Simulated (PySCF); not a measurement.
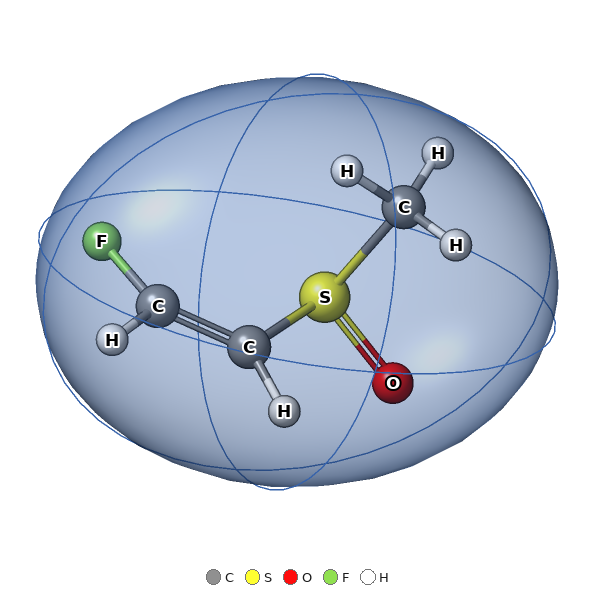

The ellipsoid shows the static dipole polarisability: its half-axes are proportional to the principal values. Geometry: a frame of a GFN2-xTB molecular-dynamics simulation, not a minimum. Level of theory: PBE0/def2-SVPD (PySCF 2.14.0).

> Give the principal values, the mean and the anisotropy.

Principal values 53.1, 60.0, 79.8 bohr³; mean 64.3 bohr³ (9.53 Å³); anisotropy 24.0 bohr³, so the longest axis is 1.50 times the shortest.

Run time: the TDDFT PBE0/def2-SVPD run behind this (11 atoms in its input) took 41 s on one thread (processor not recorded).
